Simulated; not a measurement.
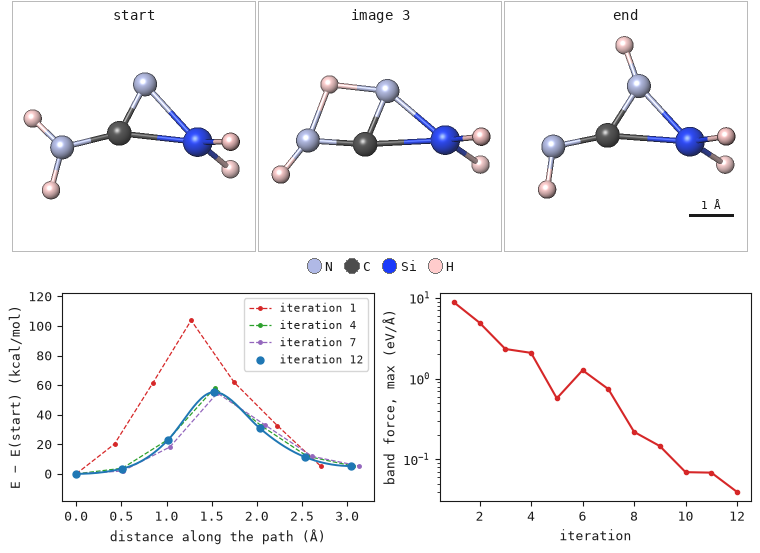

NEB run on CH$_{4}$N$_{2}$Si. Images are numbered from 0 (start) to 6 (end). The plot follows the band through its iterations. A ball-and-stick model, seen face on.

Computed with an electronic-structure code, RKS PBE0-D4/cc-pVDZ. Run with 5 movable images; climbing image; force threshold 0.05 eV/Å; iteration limit 60; starting path through a guess of the saddle point.

> How did the profile develop, and is the result final?

The result is final at these settings. The band converged in 12 iterations. The largest component of the band force went from 8.8 to 0.04 eV/Å. The climbing image converged on the top of the path. Its vibrational analysis gives one imaginary mode (1887i cm⁻¹), as a transition state must have. The first iteration put the highest image at 103.8 kcal/mol. The energy climbs by 55.3 kcal/mol to image 3 and then falls by 50.0 kcal/mol, so the end point sits at +5.3 kcal/mol.

The run took of the order of 2.3 core-minutes on a shared host.
